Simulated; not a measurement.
**Ge5Au: one candidate of a structure search**

Where does this trial cell of Ge5Au go when cell and atoms are let free?

Program: an electronic-structure code. Level of theory: DFT PBE, scalar-relativistic, plane waves, PAW. These are calculated values, not measurements.

## Step 1: The structure to begin with

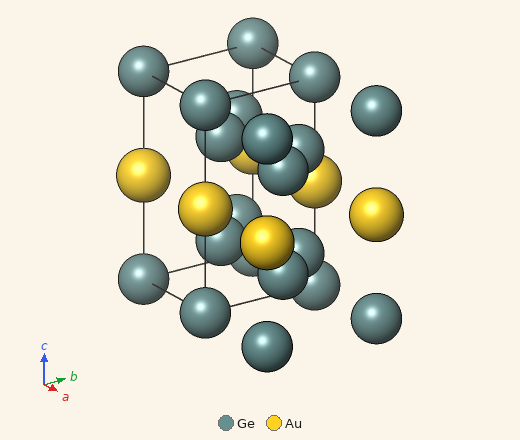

The starting structure, seen slightly off an axis (germanium teal, gold amber). 2×1×1 cells are drawn. Atoms on the faces are drawn again on the opposite ones.

As a file:

```cif
data_structure
_symmetry_space_group_name_H-M 'P 1'
_symmetry_Int_Tables_number 1
_cell_length_a 4.7799
_cell_length_b 4.7799
_cell_length_c 5.8602
_cell_angle_alpha 90.000
_cell_angle_beta 90.000
_cell_angle_gamma 120.000
_cell_volume 115.95
loop_
_atom_site_label
_atom_site_type_symbol
_atom_site_fract_x
_atom_site_fract_y
_atom_site_fract_z
_atom_site_occupancy
Ge1 Ge 0.00000 0.00000 0.00000 1
Ge2 Ge 0.33333 0.66667 0.25000 1
Ge3 Ge 0.33333 0.66667 0.75000 1
Ge4 Ge 0.66667 0.33333 0.25000 1
Ge5 Ge 0.66667 0.33333 0.75000 1
Au1 Au 0.00000 0.00000 0.50000 1
```

Recipe of the guess: ordered superstructure of omega (P6/mmm, No. 191). Its size is a rough estimate.

## Step 2: Probe: one point on a coarse mesh

Contents of input.yaml:

```yaml
crystal:
  lattice:
    - [4.77991864, 0.0, 0.0]
    - [-2.38995932, 4.13953097, 0.0]
    - [0.0, 0.0, 5.86018025]
  atoms:
    - { symbol: Ge, position: [0.0, 0.0, 0.0] }
    - { symbol: Ge, position: [0.33333333, 0.66666667, 0.25] }
    - { symbol: Ge, position: [0.33333333, 0.66666667, 0.75] }
    - { symbol: Ge, position: [0.66666667, 0.33333333, 0.25] }
    - { symbol: Ge, position: [0.66666667, 0.33333333, 0.75] }
    - { symbol: Au, position: [0.0, 0.0, 0.5] }
basis:
  ecutwfc: 420
kpoints:
  mp_grid: { grid: [6, 6, 4] }
hamiltonian:
  xc: pbe
scf:
  occupations: { method: gaussian, width: 0.1 }
  lower_state_search: "off"
output:
  forces: true
  stress: true
  eigenvalues: true
```

Launch:

```
> dft run input.yaml --threads 1 --pin off --max-ram 2048MiB --backend cpu --events-out ev --progress --plain --runs-dir out
```

Standard output (excerpt; [...] marks lines left out):

```text
Warning: RAYON_NUM_THREADS=1 ignored (pool sized by the plan → 1); use --threads N
[...]
Pseudopotentials: kind: paw
Pseudopotential: Ge, paw, valence charge 14, recommended cutoff 420 eV (normal), Ge.paw
Pseudopotential: Au, paw, valence charge 19, recommended cutoff 420 eV (normal), Au.paw
Functional definition: PBE
[...]
Crystal: 6 atoms, lattice volume = 115.953 Å³
Basis set: ecut = 420 eV, 2245 PW (Γ), exchange–correlation on 64×64×80 points (8 copies of the dense FFT grid, shifted against one another)
Bands: 54, of which v1, the nominal top of the filled ones, is band 45 counted from 1 (44 counted from 0)
Symmetry: 24 space group operations
Space group: P6/mmm (ITA 191), of the structure as read, at distance tolerance 4.9e-5 Å
[...]
SCF converged after 7 iterations
Free energy (F): -34622.281564 eV
[...]
E sigma→0 (E₀):  -34622.271029 eV
Entropy (-TS):   -0.021069 eV (-3.511 meV/atom)
Fermi energy:    11.943316 eV
[...]
--- Forces (eV/Å), atoms counted from 1 ---
  atom   1  Ge    -0.00000000     0.00000000     0.00000000
  atom   2  Ge     0.00000000     0.00000000     0.10942608
  atom   3  Ge     0.00000000     0.00000000    -0.10942608
  atom   4  Ge     0.00000000    -0.00000000     0.10942608
  atom   5  Ge     0.00000000    -0.00000000    -0.10942608
  atom   6  Au     0.00000000    -0.00000000     0.00000000
[...]
--- Stress (GPa, compression-positive) ---
       -0.135325      -0.000000       0.000000
       -0.000000      -0.135325       0.000000
        0.000000       0.000000       0.182140
  P = ⅓ Tr σ = -0.0295 GPa (-0.295 kbar)
--- Band table (eV; the first three rows and the last of 21) ---
[...]
```

Run time: 7.2 s. Hardware: 1 thread of Arm Neoverse V1, shared host; peak memory 0.41 GiB.

The probe gives pressure 0.0 GPa, largest force 0.11 eV/Å, gap on this mesh none (metal). The relaxation goes to the converged mesh at once.

(Continued in part 2 of 3.)
